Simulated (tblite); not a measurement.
CH$_{3}$F$_{2}$Si (charge +1): geometry relaxation

System: CH$_{3}$F$_{2}$Si, charge +1, SMILES C[Si](F)=[F+].
Method: GFN2-xTB geometry optimisation, gas phase (tblite 0.8.0).

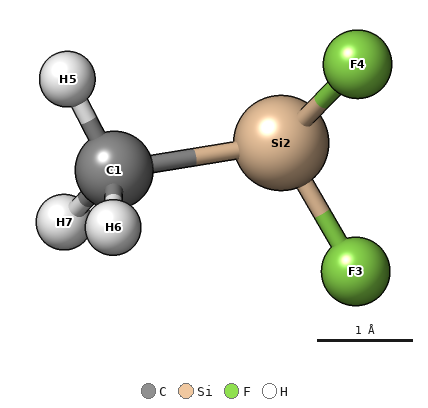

Fig. 1: The input geometry (ball-and-stick view, seen at a tilt; atoms are numbered from 1 in the order of the input).

## The input
```
{"job": {"kind": "relax", "xc": "GFN2-xTB", "basis": "xTB"}, "charge": 1, "multiplicity": 1}
C      1.011900    -0.061800    -0.072600
Si    -0.839700     0.060900     0.022100
F     -1.346400     1.532900    -0.221600
F     -1.367700    -0.361800     1.474300
H      1.333900    -1.079700     0.174200
H      1.456900     0.635800     0.635700
H      1.335200     0.209300    -1.092100
```

The first line tells a small driver script what to run in tblite; the rest is the geometry in Å.

Run as:
```bash
OMP_NUM_THREADS=1 python <driver script> task.json out
```

## What the program printed
```
step      E/eV     max force
  0    -393.57324    3.211
  1    -393.74533    2.118
  2    -393.92380    1.691
  3    -394.11317    1.269
  4    -394.18073    0.948
  5    -394.21045    0.969
  6    -394.26763    0.768
  7    -394.30189    0.625
  8    -394.33696    0.563
  9    -394.36807    0.576
 10    -394.38998    0.388
 11    -394.39936    0.306
 12    -394.40408    0.229
 13    -394.40782    0.153
 14    -394.40980    0.130
 15    -394.41081    0.114
 16    -394.41136    0.067
 17    -394.41174    0.065
 18    -394.41213    0.108
 19    -394.41258    0.100
 20    -394.41285    0.052
 21    -394.41294    0.030
 22    -394.41296    0.015
 23    -394.41298    0.014
 24    -394.41299    0.015
 25    -394.41300    0.008
```

## Trajectory as extended XYZ (Å, eV, eV/Å), 26 frames, from step=0 to step=25
```
7
Properties=species:S:1:pos:R:3:forces:R:3 step=0 energy=-393.57324
C     1.0119   -0.0618   -0.0726   -0.2360  -0.7530  -1.1420
Si   -0.8397    0.0609    0.0221    0.5220   1.5380   2.7700
F    -1.3464    1.5329   -0.2216   -0.5130  -0.8360  -0.2940
F    -1.3677   -0.3618    1.4743   -0.2380   0.0460  -1.5830
H     1.3339   -1.0797    0.1742    0.2820   0.0690  -0.1220
H     1.4569    0.6358    0.6357   -0.1240   0.1110   0.1100
H     1.3352    0.2093   -1.0921    0.3060  -0.1760   0.2620
7
Properties=species:S:1:pos:R:3:forces:R:3 step=1 energy=-393.74533
C     1.0085   -0.0726   -0.0889   -0.1360  -0.2150  -0.2520
Si   -0.8322    0.0829    0.0616    1.2190   1.1590   1.2870
F    -1.3537    1.5210   -0.2258   -0.7240  -0.1630  -0.3660
F    -1.3711   -0.3611    1.4516   -0.7460  -0.3440  -0.1680
H     1.3380   -1.0787    0.1725    0.2810  -0.0900  -0.1330
H     1.4552    0.6373    0.6373   -0.2320  -0.2340  -0.2580
H     1.3396    0.2068   -1.0884    0.3380  -0.1130  -0.1110
7
Properties=species:S:1:pos:R:3:forces:R:3 step=2 energy=-393.92380
C     1.0028   -0.0851   -0.1058    0.4550   0.1250   0.3430
Si   -0.7945    0.1280    0.1212    1.1420   0.8400  -0.0080
F    -1.3779    1.5091   -0.2384   -0.8490   0.3720  -0.4150
F    -1.3934   -0.3701    1.4330   -1.1770  -0.7040   0.9890
H     1.3481   -1.0805    0.1678    0.2190  -0.1850  -0.1400
H     1.4478    0.6320    0.6313   -0.0800  -0.3820  -0.4210
H     1.3515    0.2022   -1.0891    0.2900  -0.0670  -0.3470
7
Properties=species:S:1:pos:R:3:forces:R:3 step=3 energy=-394.11317
C     1.0081   -0.1009   -0.1240    1.0420   0.3640   0.6260
Si   -0.7288    0.2046    0.2012   -0.4610   0.2910   0.2210
F    -1.4258    1.4996   -0.2629   -0.6430   0.2990  -0.2400
F    -1.4454   -0.3954    1.4256   -0.6860  -0.2970   0.3300
H     1.3652   -1.0860    0.1589    0.1460  -0.3150  -0.1070
H     1.4386    0.6191    0.6168    0.4060  -0.3130  -0.3480
H     1.3723    0.1946   -1.0956    0.1960  -0.0280  -0.4810
7
Properties=species:S:1:pos:R:3:forces:R:3 step=4 energy=-394.18073
C     1.0300   -0.1058   -0.1270    0.2690   0.3680   0.4130
Si   -0.6989    0.2605    0.2653   -0.8030   0.0160  -0.1120
F    -1.4679    1.4958   -0.2827   -0.2420  -0.1260   0.0910
F    -1.4886   -0.4146    1.4189   -0.2910   0.0640  -0.0420
H     1.3792   -1.0953    0.1512    0.0810  -0.2920  -0.0770
H     1.4409    0.6060    0.6021    0.9480   0.0250   0.0080
H     1.3894    0.1890   -1.1079    0.0390  -0.0560  -0.2810
7
Properties=species:S:1:pos:R:3:forces:R:3 step=5 energy=-394.21045
C     1.0365   -0.0999   -0.1198   -0.0190   0.1890   0.1700
Si   -0.7096    0.2635    0.2661   -0.2250  -0.2100  -0.1070
F    -1.4743    1.4945   -0.2826   -0.3600   0.0450   0.0100
F    -1.4960   -0.4151    1.4192   -0.3090   0.0530  -0.0320
H     1.3813   -1.1005    0.1495    0.0040  -0.0900  -0.0990
H     1.4554    0.6052    0.6009    0.9570   0.1110   0.1030
H     1.3910    0.1879   -1.1134   -0.0480  -0.0980  -0.0450
7
Properties=species:S:1:pos:R:3:forces:R:3 step=6 energy=-394.26763
C     1.0493   -0.0850   -0.1031   -0.2560  -0.1370  -0.1790
Si   -0.7285    0.2680    0.2729    0.4040  -0.1230  -0.1720
F    -1.5040    1.4947   -0.2856   -0.2380  -0.1530   0.0850
F    -1.5253   -0.4172    1.4180   -0.2520   0.0900  -0.1210
H     1.3864   -1.1126    0.1423   -0.1800   0.3780  -0.1220
H     1.5122    0.6058    0.6005    0.7590   0.0830   0.0850
H     1.3942    0.1819   -1.1249   -0.2370  -0.1380   0.4240
7
Properties=species:S:1:pos:R:3:forces:R:3 step=7 energy=-394.30189
C     1.0575   -0.0760   -0.0928   -0.2440  -0.0990  -0.1510
Si   -0.7368    0.2744    0.2776    0.5710  -0.1770   0.0120
F    -1.5312    1.4898   -0.2862   -0.1570  -0.2420   0.1140
F    -1.5537   -0.4180    1.4144   -0.0660   0.2140  -0.3480
H     1.3876   -1.1154    0.1343   -0.2510   0.5020  -0.0770
H     1.5676    0.6061    0.5998    0.4460  -0.0960  -0.0890
H     1.3932    0.1748   -1.1271   -0.2990  -0.1020   0.5390
7
Properties=species:S:1:pos:R:3:forces:R:3 step=8 energy=-394.33696
C     1.0653   -0.0657   -0.0815   -0.1160   0.0050  -0.0280
Si   -0.7368    0.2815    0.2864    0.4760  -0.0480   0.0930
F    -1.5652    1.4786   -0.2852    0.0260  -0.4180   0.1830
F    -1.5873   -0.4151    1.4031    0.0990   0.2810  -0.4780
H     1.3854   -1.1110    0.1243   -0.2660   0.4360   0.0160
H     1.6351    0.6019    0.5946    0.0840  -0.2490  -0.2370
H     1.3879    0.1655   -1.1217   -0.3030  -0.0070   0.4510
7
Properties=species:S:1:pos:R:3:forces:R:3 step=9 energy=-394.36807
C     1.0701   -0.0566   -0.0716    0.0320   0.1330   0.1340
Si   -0.7279    0.2875    0.2935    0.2540   0.0400   0.1700
F    -1.5919    1.4606   -0.2804    0.1260  -0.4250   0.1680
F    -1.6135   -0.4077    1.3859    0.1950   0.2600  -0.4760
H     1.3783   -1.0994    0.1166   -0.2090   0.1630   0.1220
H     1.6916    0.5932    0.5853   -0.1680  -0.2830  -0.2680
H     1.3776    0.1581   -1.1093   -0.2310   0.1110   0.1500
7
Properties=species:S:1:pos:R:3:forces:R:3 step=10 energy=-394.38998
C     1.0720   -0.0499   -0.0646    0.1180   0.1490   0.1710
Si   -0.7123    0.2929    0.3009   -0.0140   0.1130   0.1570
F    -1.6055    1.4412   -0.2744    0.1420  -0.3090   0.0990
F    -1.6259   -0.3988    1.3669    0.1680   0.1450  -0.3180
H     1.3694   -1.0877    0.1145   -0.1240  -0.1380   0.1900
H     1.7203    0.5821    0.5742   -0.1500  -0.1500  -0.1360
H     1.3663    0.1559   -1.0975   -0.1400   0.1910  -0.1630
7
Properties=species:S:1:pos:R:3:forces:R:3 step=11 energy=-394.39936
C     1.0735   -0.0464   -0.0607    0.1160   0.0240   0.0300
Si   -0.7009    0.2986    0.3077   -0.0990   0.0950   0.0990
F    -1.6089    1.4282   -0.2711    0.0830  -0.1460   0.0180
F    -1.6286   -0.3937    1.3544    0.0880   0.0330  -0.1440
H     1.3634   -1.0846    0.1172   -0.0900  -0.2070   0.1860
H     1.7266    0.5749    0.5672    0.0120   0.0140   0.0260
H     1.3592    0.1585   -1.0948   -0.1090   0.1880  -0.2160
7
Properties=species:S:1:pos:R:3:forces:R:3 step=12 energy=-394.40408
C     1.0765   -0.0445   -0.0585    0.0820  -0.0660  -0.0770
Si   -0.6942    0.3047    0.3144   -0.0540   0.0330   0.0400
F    -1.6119    1.4193   -0.2700    0.0270  -0.0180  -0.0390
F    -1.6313   -0.3915    1.3458    0.0340  -0.0350  -0.0280
H     1.3589   -1.0865    0.1213   -0.0850  -0.1470   0.1510
H     1.7325    0.5713    0.5640    0.1000   0.0830   0.0940
H     1.3539    0.1627   -1.0971   -0.1040   0.1490  -0.1400
7
Properties=species:S:1:pos:R:3:forces:R:3 step=13 energy=-394.40782
C     1.0808   -0.0438   -0.0577    0.0380  -0.0840  -0.0980
Si   -0.6892    0.3102    0.3204    0.0500  -0.0240  -0.0250
F    -1.6150    1.4117   -0.2700   -0.0180   0.0850  -0.0850
F    -1.6338   -0.3903    1.3383   -0.0140  -0.0920   0.0700
H     1.3533   -1.0906    0.1275   -0.0740  -0.0470   0.0930
H     1.7411    0.5696    0.5627    0.1090   0.0720   0.0790
H     1.3470    0.1689   -1.1014   -0.0900   0.0900  -0.0340
7
Properties=species:S:1:pos:R:3:forces:R:3 step=14 energy=-394.40980
C     1.0844   -0.0445   -0.0585    0.0080  -0.0400  -0.0420
Si   -0.6864    0.3127    0.3232    0.0720  -0.0350  -0.0520
F    -1.6163    1.4086   -0.2713   -0.0100   0.0920  -0.0820
F    -1.6348   -0.3912    1.3351   -0.0150  -0.0960   0.0870
H     1.3486   -1.0942    0.1331   -0.0550   0.0230   0.0410
H     1.7474    0.5698    0.5632    0.0670   0.0170   0.0190
H     1.3413    0.1744   -1.1049   -0.0670   0.0390   0.0290
7
Properties=species:S:1:pos:R:3:forces:R:3 step=15 energy=-394.41081
C     1.0859   -0.0453   -0.0594   -0.0110   0.0110   0.0190
Si   -0.6862    0.3111    0.3214    0.0760  -0.0140  -0.0360
F    -1.6145    1.4093   -0.2728   -0.0040   0.0720  -0.0730
F    -1.6328   -0.3927    1.3354   -0.0130  -0.0880   0.0720
H     1.3450   -1.0958    0.1373   -0.0310   0.0430   0.0070
H     1.7498    0.5707    0.5644    0.0210  -0.0300  -0.0310
H     1.3370    0.1785   -1.1064   -0.0370   0.0070   0.0420
7
Properties=species:S:1:pos:R:3:forces:R:3 step=16 energy=-394.41136
C     1.0867   -0.0455   -0.0595   -0.0200   0.0360   0.0470
Si   -0.6856    0.3102    0.3203   -0.0180   0.0140   0.0000
F    -1.6135    1.4108   -0.2750    0.0370   0.0080  -0.0380
F    -1.6318   -0.3951    1.3365    0.0310  -0.0440   0.0110
H     1.3427   -1.0961    0.1395   -0.0150   0.0390  -0.0080
H     1.7516    0.5707    0.5646    0.0030  -0.0460  -0.0480
H     1.3342    0.1807   -1.1065   -0.0180  -0.0070   0.0350
7
Properties=species:S:1:pos:R:3:forces:R:3 step=17 energy=-394.41174
C     1.0862   -0.0451   -0.0589   -0.0280   0.0380   0.0450
Si   -0.6866    0.3081    0.3176   -0.0290   0.0350   0.0380
F    -1.6107    1.4124   -0.2766    0.0310  -0.0070  -0.0340
F    -1.6291   -0.3970    1.3379    0.0310  -0.0330  -0.0100
H     1.3406   -1.0951    0.1410    0.0000   0.0170  -0.0130
H     1.7523    0.5703    0.5644   -0.0040  -0.0390  -0.0420
H     1.3316    0.1821   -1.1054   -0.0010  -0.0120   0.0160
7
Properties=species:S:1:pos:R:3:forces:R:3 step=18 energy=-394.41213
C     1.0856   -0.0440   -0.0575   -0.0310   0.0220   0.0210
Si   -0.6865    0.3086    0.3180   -0.0780   0.0430   0.0610
F    -1.6096    1.4130   -0.2793    0.0430  -0.0330  -0.0150
F    -1.6281   -0.3998    1.3383    0.0510  -0.0060  -0.0420
H     1.3387   -1.0939    0.1418    0.0040   0.0000  -0.0120
H     1.7547    0.5688    0.5628    0.0070  -0.0140  -0.0150
H     1.3294    0.1828   -1.1042    0.0040  -0.0110   0.0020
7
Properties=species:S:1:pos:R:3:forces:R:3 step=19 energy=-394.41258
C     1.0844   -0.0423   -0.0555   -0.0290  -0.0030  -0.0120
Si   -0.6870    0.3105    0.3199   -0.0710   0.0330   0.0630
F    -1.6080    1.4131   -0.2830    0.0300  -0.0300  -0.0070
F    -1.6264   -0.4036    1.3379    0.0430   0.0060  -0.0440
H     1.3363   -1.0924    0.1426    0.0030  -0.0150  -0.0100
H     1.7586    0.5665    0.5605    0.0180   0.0190   0.0180
H     1.3264    0.1837   -1.1026    0.0050  -0.0110  -0.0080
7
Properties=species:S:1:pos:R:3:forces:R:3 step=20 energy=-394.41285
C     1.0834   -0.0411   -0.0542   -0.0150  -0.0120  -0.0210
Si   -0.6873    0.3133    0.3230   -0.0350   0.0140   0.0360
F    -1.6072    1.4125   -0.2862    0.0150  -0.0160  -0.0020
F    -1.6254   -0.4066    1.3370    0.0240   0.0070  -0.0260
H     1.3346   -1.0917    0.1431   -0.0030  -0.0130  -0.0100
H     1.7620    0.5650    0.5589    0.0160   0.0310   0.0300
H     1.3243    0.1842   -1.1018   -0.0020  -0.0110  -0.0070
7
Properties=species:S:1:pos:R:3:forces:R:3 step=21 energy=-394.41294
C     1.0828   -0.0409   -0.0540   -0.0020  -0.0050  -0.0090
Si   -0.6875    0.3149    0.3249    0.0000   0.0020   0.0100
F    -1.6068    1.4122   -0.2875    0.0040  -0.0020  -0.0020
F    -1.6249   -0.4078    1.3365    0.0060   0.0000  -0.0060
H     1.3339   -1.0918    0.1431   -0.0080  -0.0050  -0.0110
H     1.7630    0.5648    0.5587    0.0050   0.0210   0.0210
H     1.3236    0.1843   -1.1018   -0.0060  -0.0110  -0.0030
7
Properties=species:S:1:pos:R:3:forces:R:3 step=22 energy=-394.41296
C     1.0827   -0.0410   -0.0542    0.0050   0.0020   0.0020
Si   -0.6874    0.3153    0.3254    0.0110  -0.0020  -0.0010
F    -1.6066    1.4122   -0.2878    0.0010   0.0010  -0.0020
F    -1.6246   -0.4081    1.3365    0.0000  -0.0030   0.0020
H     1.3338   -1.0921    0.1430   -0.0080  -0.0010  -0.0100
H     1.7628    0.5652    0.5591   -0.0010   0.0110   0.0100
H     1.3236    0.1841   -1.1020   -0.0060  -0.0100  -0.0010
7
Properties=species:S:1:pos:R:3:forces:R:3 step=23 energy=-394.41298
C     1.0827   -0.0411   -0.0543    0.0080   0.0070   0.0090
Si   -0.6873    0.3154    0.3256    0.0120  -0.0020  -0.0060
F    -1.6063    1.4122   -0.2879    0.0000   0.0020  -0.0010
F    -1.6244   -0.4082    1.3365   -0.0020  -0.0030   0.0040
H     1.3336   -1.0922    0.1426   -0.0070   0.0020  -0.0080
H     1.7625    0.5657    0.5596   -0.0050   0.0030   0.0020
H     1.3235    0.1838   -1.1022   -0.0050  -0.0080   0.0000
7
Properties=species:S:1:pos:R:3:forces:R:3 step=24 energy=-394.41299
C     1.0828   -0.0410   -0.0542    0.0080   0.0080   0.0100
Si   -0.6871    0.3154    0.3256    0.0080  -0.0010  -0.0060
F    -1.6060    1.4122   -0.2881    0.0000   0.0010   0.0000
F    -1.6240   -0.4084    1.3366   -0.0030  -0.0030   0.0040
H     1.3332   -1.0923    0.1422   -0.0040   0.0020  -0.0040
H     1.7621    0.5663    0.5601   -0.0060  -0.0030  -0.0040
H     1.3232    0.1833   -1.1022   -0.0030  -0.0040   0.0010
7
Properties=species:S:1:pos:R:3:forces:R:3 step=25 energy=-394.41300
C     1.0830   -0.0407   -0.0539    0.0040   0.0040   0.0050
Si   -0.6870    0.3154    0.3256    0.0020   0.0000  -0.0020
F    -1.6058    1.4122   -0.2882    0.0000   0.0000   0.0000
F    -1.6238   -0.4085    1.3365   -0.0010  -0.0010   0.0010
H     1.3328   -1.0923    0.1418   -0.0010   0.0010  -0.0010
H     1.7621    0.5665    0.5603   -0.0030  -0.0030  -0.0040
H     1.3229    0.1830   -1.1022    0.0000  -0.0010   0.0000
```

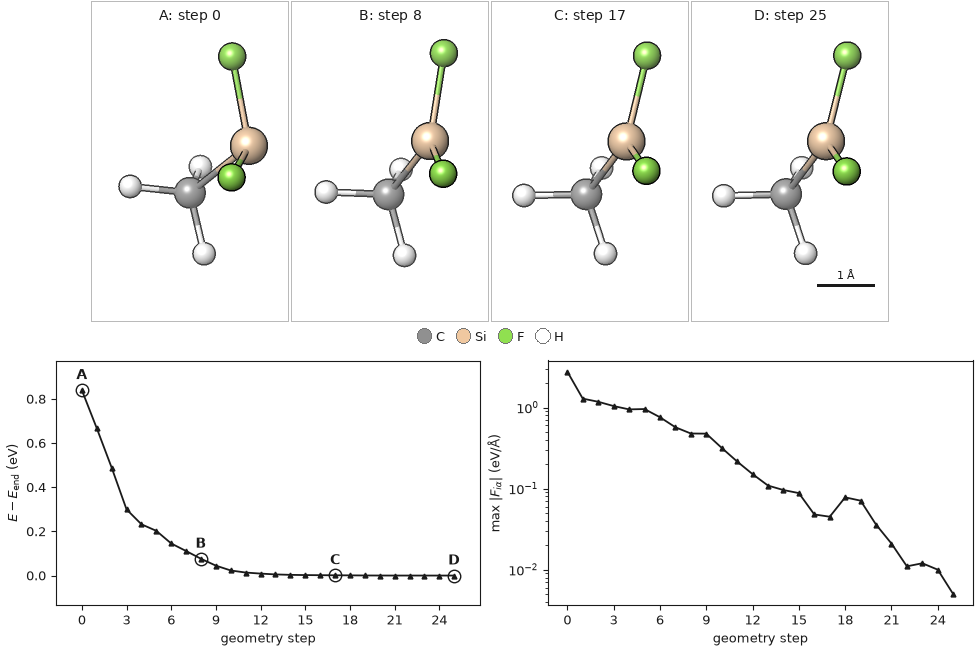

Fig. 2: Frames of the relaxation (ball-and-stick view, seen at an oblique angle) above the curves, on which the letters mark them (steps are counted from 0).

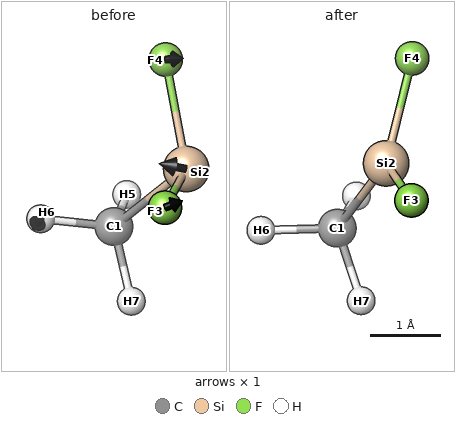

Fig. 3: Before (left) and after (right) the relaxation, at one scale (ball-and-stick view, seen at an oblique angle). The black arrows give the displacements, at true length. After 25 geometry steps the energy has fallen by 0.840 eV. Largest force component: 2.8 eV/Å at the start, 0.005 eV/Å at the end. The largest move after the best rigid fit is that of Si2, 0.42 Å. Largest moves by element: Si 0.42 Å, H 0.32 Å, F 0.30 Å, C 0.08 Å. Distances before and after: Si2–F4 1.602 → 1.557 Å, Si2–F3 1.576 → 1.557 Å, C1–Si2 1.858 → 1.845 Å, C1–H6 1.089 → 1.099 Å. Among the angles that change: C1–Si2–F4 110.9° → 128.4°, C1–Si2–F3 112.0° → 128.4°, F3–Si2–F4 106.3° → 103.2°. (Atoms are counted from 1 in the order of the input.)

## Key numbers

```json
{"quantity": "outcome", "value": "converged"}
{"quantity": "total energy", "value": "−394.4130 eV"}
{"quantity": "hardware", "value": "1 CPU thread, shared host"}
{"quantity": "peak memory", "value": "0.36 GiB"}
```

The GFN2-xTB geometry optimisation behind this (7 atoms in its input) took 0.11 s of wall time on one thread of Arm Neoverse N1. The machine was shared, so the time is rough.
